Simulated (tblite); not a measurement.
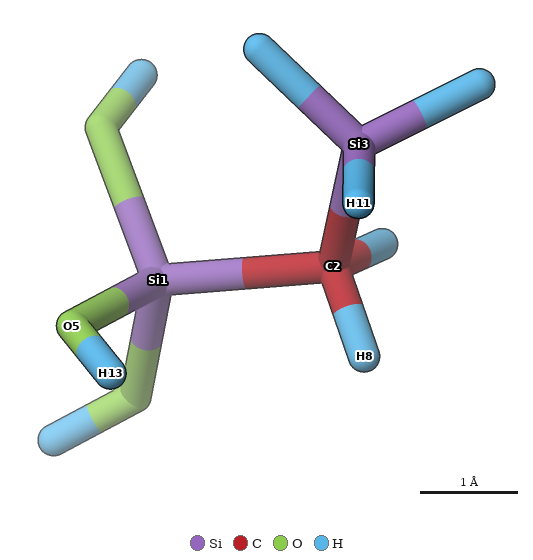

Fig. 1: The structure as given in the input (stick view, seen at a tilt; atoms are numbered from 1 in the order of the input).

**Run report: CH$_{8}$O$_{3}$Si$_{2}$, geometry relaxation (part 1 of 2)**

- system: CH$_{8}$O$_{3}$Si$_{2}$, SMILES O[Si](O)(O)C[SiH3]
- method: GFN2-xTB geometry optimisation, gas phase (tblite 0.8.0)

Input file
```
{"job": {"kind": "relax", "xc": "GFN2-xTB", "basis": "xTB"}, "charge": 0, "multiplicity": 1}
Si     0.447392    -0.288633    -1.437449
C     -1.244498     0.214797    -0.868743
Si    -1.332461     0.124643     0.966214
O      0.495753    -0.223768    -3.218276
O      1.682564     0.781760    -0.739954
O      0.750532    -1.955405    -0.896591
H     -1.953784    -0.380241    -1.311748
H     -1.392463     1.207684    -1.171747
H     -2.649017    -0.215408     1.341697
H     -0.435593    -0.883773     1.441305
H     -0.983727     1.368407     1.534193
H      1.324783    -0.160632    -3.723184
H      1.506744     1.689541    -0.464881
H      0.140943    -2.691118    -1.005157
```

The first line tells a small driver script what to run in tblite; the rest is the geometry in Å.

Hardware: 1 CPU thread, shared host.

Run as:
```bash
OMP_NUM_THREADS=1 python <driver script> task.json out
```

Output
```
step      E/eV     max force
  0    -597.60583    3.123
  1    -598.10297    1.862
  2    -598.51198    1.426
  3    -598.57817    1.025
  4    -598.68995    0.809
  5    -598.72636    0.600
  6    -598.77688    0.514
  7    -598.79635    0.369
  8    -598.80677    0.295
  9    -598.81224    0.207
 10    -598.81705    0.197
 11    -598.81972    0.112
 12    -598.82144    0.112
 13    -598.82337    0.149
 14    -598.82640    0.266
 15    -598.83047    0.306
 16    -598.83465    0.218
 17    -598.83796    0.152
 18    -598.84051    0.143
 19    -598.84272    0.102
 20    -598.84445    0.093
 21    -598.84614    0.098
 22    -598.84848    0.149
 23    -598.85196    0.202
 24    -598.85696    0.221
 25    -598.86258    0.478
 26    -598.86753    0.300
 27    -598.87477    0.549
 28    -598.88253    0.349
 29    -598.89072    0.439
 30    -598.90237    0.662
 31    -598.90609    0.504
 32    -598.91263    0.209
 33    -598.91643    0.354
 34    -598.92456    0.451
 35    -598.93073    0.341
 36    -598.93511    0.265
 37    -598.93706    0.166
 38    -598.93972    0.188
 39    -598.94295    0.166
 40    -598.95153    0.142
 41    -598.95418    0.357
 42    -598.95616    0.273
 43    -598.95897    0.136
 44    -598.96265    0.091
 45    -598.96529    0.081
 46    -598.96735    0.152
 47    -598.96912    0.234
 48    -598.97085    0.229
 49    -598.97321    0.148
 50    -598.97558    0.080
 51    -598.97725    0.108
 52    -598.97806    0.054
 53    -598.97853    0.283
 54    -598.97944    0.125
 55    -598.98049    0.063
 56    -598.98105    0.090
 57    -598.98143    0.070
 58    -598.98195    0.053
 59    -598.98262    0.084
 60    -598.98360    0.127
 61    -598.98456    0.095
 62    -598.98509    0.058
 63    -598.98546    0.049
 64    -598.98600    0.052
 65    -598.98648    0.053
 66    -598.98678    0.046
 67    -598.98694    0.045
 68    -598.98715    0.042
 69    -598.98753    0.054
 70    -598.98810    0.060
 71    -598.98864    0.054
 72    -598.98894    0.036
 73    -598.98909    0.035
 74    -598.98924    0.041
 75    -598.98941    0.039
 76    -598.98956    0.024
 77    -598.98966    0.026
 78    -598.98977    0.030
 79    -598.98992    0.031
 80    -598.99012    0.044
 81    -598.99036    0.055
 82    -598.99061    0.050
 83    -598.99085    0.033
 84    -598.99106    0.038
 85    -598.99123    0.038
 86    -598.99136    0.030
 87    -598.99147    0.026
 88    -598.99160    0.029
 89    -598.99176    0.033
 90    -598.99193    0.027
 91    -598.99207    0.026
 92    -598.99219    0.033
 93    -598.99231    0.031
 94    -598.99243    0.031
 95    -598.99252    0.029
 96    -598.99262    0.028
 97    -598.99272    0.030
 98    -598.99282    0.028
 99    -598.99294    0.025
100    -598.99305    0.024
101    -598.99316    0.022
102    -598.99324    0.024
103    -598.99333    0.026
104    -598.99342    0.025
105    -598.99355    0.030
106    -598.99368    0.034
107    -598.99378    0.024
108    -598.99383    0.017
109    -598.99386    0.016
110    -598.99392    0.019
111    -598.99399    0.024
112    -598.99409    0.023
113    -598.99417    0.017
114    -598.99422    0.018
115    -598.99424    0.018
116    -598.99426    0.012
117    -598.99428    0.011
118    -598.99430    0.012
119    -598.99431    0.011
120    -598.99432    0.009
121    -598.99433    0.008
122    -598.99434    0.009
123    -598.99435    0.007
```

Trajectory as extended XYZ (Å, eV, eV/Å), 26 frames, from step=0 to step=123
```
14
Properties=species:S:1:pos:R:3:forces:R:3 step=0 energy=-597.60583
Si    0.4474   -0.2886   -1.4374    2.7040  -1.0110  -1.1920
C    -1.2445    0.2148   -0.8687    1.5580   0.3940   0.1070
Si   -1.3325    0.1246    0.9662    0.3300  -0.5460   0.5390
O     0.4958   -0.2238   -3.2183    0.4540  -0.0110   2.3240
O     1.6826    0.7818   -0.7400   -1.5970  -1.6100  -1.0740
O     0.7505   -1.9554   -0.8966   -0.0530   2.4330  -0.7280
H    -1.9538   -0.3802   -1.3117   -1.6090  -1.2490  -1.0460
H    -1.3925    1.2077   -1.1717   -0.4460   1.3160  -0.5470
H    -2.6490   -0.2154    1.3417   -1.2410  -0.2740   0.3790
H    -0.4356   -0.8838    1.4413    0.3640  -0.4730   0.3760
H    -0.9837    1.3684    1.5342    0.3200   1.1400   0.5110
H     1.3248   -0.1606   -3.7232   -0.6240  -0.1020   0.7960
H     1.5067    1.6895   -0.4649   -0.2540  -0.6990  -0.2650
H     0.1409   -2.6911   -1.0052    0.0940   0.6920  -0.1810
14
Properties=species:S:1:pos:R:3:forces:R:3 step=5 energy=-598.72636
Si    0.4895   -0.3045   -1.4605    0.2790  -0.1140  -0.2980
C    -1.2106    0.2235   -0.9075   -0.2510   0.1180   0.5320
Si   -1.3293    0.1142    0.9836    0.0200  -0.1100   0.2490
O     0.5333   -0.2297   -3.0846   -0.4650   0.0060  -0.0980
O     1.6251    0.6647   -0.8156    0.3550  -0.3180  -0.0220
O     0.7888   -1.8216   -0.9446    0.4390   0.1630   0.1290
H    -1.9715   -0.3965   -1.3489   -0.2280  -0.1710  -0.2240
H    -1.4138    1.2384   -1.2106   -0.1170   0.2510  -0.1940
H    -2.7162   -0.2284    1.3695    0.1960   0.0640  -0.0290
H    -0.4071   -0.9276    1.4916   -0.2710   0.2430   0.0050
H    -0.9666    1.4248    1.5696   -0.0400  -0.1960  -0.0530
H     1.2903   -0.1713   -3.6508    0.3010  -0.0210   0.1010
H     1.4628    1.5510   -0.5145   -0.1590  -0.0780   0.0100
H     0.1825   -2.5492   -1.0311   -0.0590   0.1620  -0.1080
14
Properties=species:S:1:pos:R:3:forces:R:3 step=10 energy=-598.81705
Si    0.4910   -0.3015   -1.4795   -0.0830   0.0250  -0.0040
C    -1.2282    0.2332   -0.8944   -0.0040  -0.0360  -0.0290
Si   -1.3383    0.1130    1.0024   -0.0170   0.0280  -0.1940
O     0.4872   -0.2251   -3.1118   -0.0110   0.0300   0.0320
O     1.6720    0.6139   -0.8324    0.0050  -0.0480  -0.1080
O     0.8560   -1.7946   -0.9367    0.0330   0.0820  -0.0530
H    -1.9832   -0.3985   -1.3652    0.0690   0.0640   0.0800
H    -1.4373    1.2495   -1.2312   -0.0180  -0.0900   0.0530
H    -2.7117   -0.2233    1.3799   -0.0710   0.0080   0.0430
H    -0.4348   -0.9135    1.5170   -0.0350  -0.0170   0.0650
H    -0.9669    1.4103    1.5757    0.0100   0.0370   0.0410
H     1.3081   -0.1816   -3.5953    0.0040  -0.0380   0.0430
H     1.4386    1.4841   -0.5290    0.0700   0.0370   0.0580
H     0.2047   -2.4782   -1.0539    0.0490  -0.0810  -0.0270
14
Properties=species:S:1:pos:R:3:forces:R:3 step=15 energy=-598.83047
Si    0.4789   -0.2926   -1.4897    0.0380   0.0100   0.0140
C    -1.2298    0.2297   -0.8936   -0.0250   0.0320  -0.0210
Si   -1.3518    0.1198    0.9867   -0.0510   0.0170   0.3010
O     0.4705   -0.2087   -3.1187    0.0470   0.0130  -0.0670
O     1.6814    0.6121   -0.8746    0.0260   0.1330  -0.0030
O     0.8705   -1.7790   -0.9573   -0.0090  -0.1070   0.0020
H    -1.9828   -0.3989   -1.3533   -0.0890  -0.1210  -0.0650
H    -1.4527    1.2389   -1.2227   -0.0140   0.1140  -0.0450
H    -2.7241   -0.2116    1.3906   -0.0160   0.0450  -0.0380
H    -0.4696   -0.9051    1.5414    0.0010  -0.0440   0.0090
H    -0.9678    1.4079    1.5830   -0.0140   0.0030  -0.0320
H     1.3131   -0.2020   -3.5669   -0.0400  -0.0240  -0.0410
H     1.4748    1.4678   -0.5101    0.0650  -0.0810   0.0130
H     0.2465   -2.4906   -1.0691    0.0810   0.0110  -0.0280
14
Properties=species:S:1:pos:R:3:forces:R:3 step=20 energy=-598.84445
Si    0.4685   -0.2788   -1.4968    0.0340  -0.0050  -0.0060
C    -1.2481    0.2293   -0.8832    0.0480  -0.0290   0.0570
Si   -1.3773    0.1289    1.0132    0.0150  -0.0240  -0.0780
O     0.4604   -0.1866   -3.1287   -0.0150  -0.0520   0.0300
O     1.6995    0.6322   -0.9451   -0.0010  -0.0140  -0.0220
O     0.8949   -1.7685   -0.9856    0.0250   0.0530   0.0500
H    -1.9921   -0.4201   -1.3455    0.0460   0.0630   0.0510
H    -1.4758    1.2409   -1.2203   -0.0160  -0.0890   0.0190
H    -2.7591   -0.1811    1.3970   -0.0210   0.0510  -0.0090
H    -0.5143   -0.9117    1.5788   -0.0270   0.0090  -0.0260
H    -0.9713    1.4181    1.5890   -0.0150   0.0050  -0.0040
H     1.3124   -0.2366   -3.5556   -0.0360   0.0040  -0.0830
H     1.5411    1.4382   -0.4688   -0.0270  -0.0080   0.0780
H     0.3184   -2.5163   -1.1026   -0.0110   0.0360  -0.0570
14
Properties=species:S:1:pos:R:3:forces:R:3 step=25 energy=-598.86258
Si    0.4887   -0.2661   -1.5019    0.0210   0.0320   0.0110
C    -1.2298    0.2139   -0.8556   -0.0100   0.0320  -0.1480
Si   -1.4012    0.1324    1.0295   -0.0350   0.0840   0.0950
O     0.4460   -0.2092   -3.1330    0.0000  -0.0660  -0.0520
O     1.7224    0.6760   -1.0141   -0.1310   0.3880   0.2450
O     0.9328   -1.7450   -0.9684   -0.1240  -0.1070  -0.0200
H    -1.9801   -0.4254   -1.3108    0.0310  -0.2490  -0.0280
H    -1.5044    1.2043   -1.2082    0.1290   0.1650   0.0350
H    -2.8132   -0.1089    1.3900    0.1640   0.0270  -0.0410
H    -0.5651   -0.9300    1.5994   -0.0770   0.0540  -0.0040
H    -0.9863    1.4346    1.5895   -0.0090  -0.1260  -0.0090
H     1.2710   -0.2658   -3.6142   -0.1190   0.0280   0.0830
H     1.5869    1.3780   -0.3747    0.0570  -0.3690  -0.1910
H     0.3894   -2.5011   -1.1818    0.1030   0.1050   0.0250
14
Properties=species:S:1:pos:R:3:forces:R:3 step=30 energy=-598.90237
Si    0.5032   -0.2361   -1.5080   -0.0800  -0.0630  -0.0650
C    -1.2247    0.2023   -0.8500    0.0430  -0.0040   0.0850
Si   -1.4338    0.1541    1.0366    0.0470  -0.0220  -0.0060
O     0.4050   -0.2427   -3.1357   -0.0150  -0.0070  -0.0070
O     1.7130    0.7743   -1.1040   -0.2250   0.3530   0.5130
O     0.9707   -1.7075   -0.9646   -0.0580  -0.1520   0.0020
H    -1.9452   -0.4984   -1.2761    0.0820   0.1370  -0.0840
H    -1.5073    1.2001   -1.1868   -0.0250  -0.1250  -0.1140
H    -2.8530   -0.0133    1.3794    0.0270  -0.0190  -0.0390
H    -0.6659   -0.9366    1.6442   -0.0270   0.0310  -0.0090
H    -0.9967    1.4360    1.6026    0.0800   0.0120   0.0260
H     1.2081   -0.3033   -3.6488   -0.0430   0.0500   0.0480
H     1.6711    1.2447   -0.2638    0.1050  -0.3520  -0.4420
H     0.5126   -2.4858   -1.2794    0.0890   0.1620   0.0940
14
Properties=species:S:1:pos:R:3:forces:R:3 step=35 energy=-598.93073
Si    0.4957   -0.2378   -1.5122    0.0910   0.0620   0.0890
C    -1.2150    0.1985   -0.8416   -0.0780  -0.0090  -0.0560
Si   -1.4333    0.1652    1.0412    0.0090   0.0270  -0.0730
O     0.3790   -0.2650   -3.1344   -0.0850   0.0050   0.0200
O     1.6572    0.8306   -1.1179   -0.0510   0.1340   0.2670
O     0.9854   -1.6953   -0.9493    0.0670   0.0540   0.0380
H    -1.9136   -0.5045   -1.2897   -0.1110  -0.0110   0.0190
H    -1.5058    1.1796   -1.2111   -0.0140   0.0180  -0.0210
H    -2.8566    0.0145    1.3619   -0.0290  -0.0040  -0.0100
H    -0.6999   -0.9386    1.6587    0.0350  -0.0250   0.0150
H    -0.9752    1.4374    1.6145    0.0660  -0.0060   0.0030
H     1.1756   -0.2966   -3.6542    0.0800   0.0470  -0.0570
H     1.7078    1.1688   -0.2227    0.0320  -0.1960  -0.2770
H     0.5556   -2.4690   -1.2974   -0.0130  -0.0940   0.0410
14
Properties=species:S:1:pos:R:3:forces:R:3 step=40 energy=-598.95153
Si    0.4897   -0.2329   -1.5038   -0.0390   0.0060  -0.0060
C    -1.2349    0.1896   -0.8600   -0.0300  -0.0070   0.0120
Si   -1.4309    0.1795    1.0263   -0.0160  -0.0280  -0.0360
O     0.3567   -0.2814   -3.1219    0.0040   0.0190  -0.0690
O     1.5919    0.9009   -1.1217   -0.0230  -0.1290   0.0550
O     1.0213   -1.6752   -0.9315    0.0350   0.0880   0.0270
H    -1.9390   -0.5153   -1.2985   -0.0490   0.0020   0.0390
H    -1.5129    1.1686   -1.2487   -0.0320  -0.0230   0.0420
H    -2.8565    0.0401    1.3390   -0.0410   0.0400   0.0210
H    -0.7272   -0.9331    1.6703    0.0310  -0.0310  -0.0490
H    -0.9212    1.4220    1.6211    0.0150   0.0130  -0.0530
H     1.1466   -0.2628   -3.6541    0.0380   0.0430  -0.0480
H     1.7638    1.0517   -0.1975    0.0870   0.0090  -0.0020
H     0.6098   -2.4638   -1.2735    0.0200  -0.0030   0.0670
14
Properties=species:S:1:pos:R:3:forces:R:3 step=45 energy=-598.96529
Si    0.4690   -0.2335   -1.5088   -0.0180  -0.0100  -0.0660
C    -1.2629    0.1817   -0.8676    0.0170  -0.0110  -0.0110
Si   -1.4376    0.1764    1.0183    0.0000  -0.0120   0.0510
O     0.3610   -0.2632   -3.1325    0.0460   0.0090  -0.0170
O     1.5793    0.8842   -1.1144    0.0200   0.0530   0.0170
O     1.0445   -1.6546   -0.9309   -0.0380  -0.0110   0.0290
H    -1.9906   -0.5090   -1.2889    0.0440  -0.0620  -0.0270
H    -1.5386    1.1620   -1.2523   -0.0110   0.0200   0.0290
H    -2.8654    0.0520    1.3424    0.0320   0.0410   0.0250
H    -0.7232   -0.9345    1.6577   -0.0180  -0.0300  -0.0600
H    -0.8955    1.4119    1.5999   -0.0210   0.0160  -0.0450
H     1.1612   -0.2361   -3.6535   -0.0590   0.0350   0.0400
H     1.8173    1.0168   -0.2020    0.0010  -0.0570  -0.0180
H     0.6387   -2.4662   -1.2218    0.0040   0.0200   0.0510
14
Properties=species:S:1:pos:R:3:forces:R:3 step=50 energy=-598.97558
Si    0.4580   -0.2304   -1.5146    0.0380   0.0300   0.0570
C    -1.2781    0.1671   -0.8830    0.0040   0.0070   0.0230
Si   -1.4289    0.1764    1.0053    0.0150  -0.0010  -0.0380
O     0.3555   -0.2806   -3.1357   -0.0340   0.0040   0.0160
O     1.5337    0.9125   -1.0882    0.0430  -0.0020  -0.0150
O     1.0558   -1.6219   -0.8880   -0.0290  -0.0110  -0.0350
H    -1.9992   -0.5347   -1.2992    0.0350   0.0210  -0.0150
H    -1.5519    1.1513   -1.2607   -0.0640  -0.0460  -0.0110
H    -2.8538    0.0943    1.3396   -0.0230   0.0160   0.0590
H    -0.7272   -0.9566    1.6153   -0.0220  -0.0330  -0.0010
H    -0.8571    1.4062    1.5670   -0.0040   0.0050  -0.0190
H     1.1354   -0.1672   -3.6706    0.0530   0.0280  -0.0060
H     1.8521    0.9195   -0.1899   -0.0050  -0.0070  -0.0500
H     0.6629   -2.4481   -1.1517   -0.0040  -0.0140   0.0350
14
Properties=species:S:1:pos:R:3:forces:R:3 step=55 energy=-598.98049
Si    0.4521   -0.2231   -1.5162    0.0090   0.0040   0.0000
C    -1.2884    0.1635   -0.8857    0.0040  -0.0010  -0.0100
Si   -1.4317    0.1736    1.0012   -0.0220  -0.0030   0.0020
O     0.3545   -0.2672   -3.1387    0.0290   0.0090   0.0030
O     1.5394    0.9113   -1.0951    0.0140  -0.0120   0.0230
O     1.0567   -1.6098   -0.8881    0.0330   0.0070   0.0290
H    -1.9994   -0.5442   -1.3073    0.0170  -0.0300   0.0060
H    -1.5833    1.1412   -1.2623   -0.0110  -0.0050  -0.0230
H    -2.8529    0.1139    1.3640    0.0070   0.0060   0.0230
H    -0.7396   -0.9730    1.5991   -0.0230  -0.0030   0.0060
H    -0.8468    1.4054    1.5438    0.0140  -0.0100   0.0050
H     1.1445   -0.1380   -3.6575   -0.0120   0.0150   0.0010
H     1.8779    0.8868   -0.2043    0.0040   0.0240  -0.0490
H     0.6741   -2.4525   -1.1073   -0.0610   0.0000  -0.0170
```
